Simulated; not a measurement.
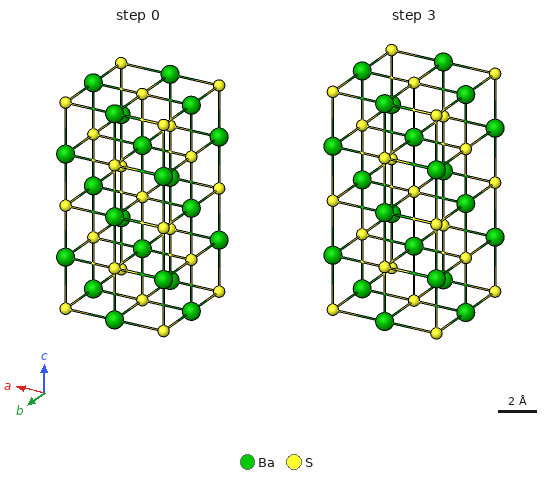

The structure of solid BaS (a generated structure, set up in Fm-3m) (coarse preliminary run) before (left) and after (right) a relaxation, at one scale.

The picture is a ball-and-stick view of the conventional cell (4 times the calculation's cell), repeated 1 × 1 × 2 with one cell outlined, seen from a free direction. Lengths and directions refer to the drawn axes.

All numbers below come from DFT PBEsol, scalar-relativistic, plane waves, PAW.

Input file:
```yaml
crystal:
  lattice:
    - [0.0, 2.9874999701, 2.9874999701]
    - [2.9874999701, 0.0, 2.9874999701]
    - [2.9874999701, 2.9874999701, 0.0]
  atoms:
    - { symbol: Ba, position: [0.5, 0.5, 0.5] }
    - { symbol: S, position: [0.0, 0.0, 0.0] }
basis:
  ecutwfc: 420
kpoints:
  mp_grid: { grid: [6, 6, 6] }
hamiltonian:
  xc: pbesol
scf:
  occupations: { method: gaussian, width: 0.1 }
output:
  forces: true
  stress: true
  eigenvalues: true
relax:
  adjacent_minimum: "off"
  f_tol: 0.05
  max_steps: 50
  cell: { stress_tol: 0.5 }
```

Command:
```bash
dft run input.yaml --threads 8 --pin off --max-ram 14336MiB --backend cpu --events-out ev --progress --plain --runs-dir out
```

### Describe what moved and what it gained.

The atoms keep their places relative to the cell (all moves are under 0.005 Å). The drawn cell changes as follows: a = b = c 5.975 → 6.315 Å (+5.7 %); the volume changes by +18.0 %. Some distances before and after: Ba1–S2 2.987 → 3.157 Å. The space group stays Fm-3m (No. 225). The energy falls by 161 meV per atom in 2 accepted moves (3 points after the start). All forces vanish by symmetry, so only the cell relaxes. The pressure goes from 11.97 to 0.39 GPa. At 1 point the geometry stayed and the basis and grid were re-selected for the new cell (energy shift of 0.2 meV per atom at most each time).

Run time: the PBEsol cell relaxation behind this (2 atoms in its input) took 1.2 s of wall time on 8 threads of Arm Neoverse V1, with a peak memory of 0.36 GiB. The host was shared with other jobs. The program was a development build.
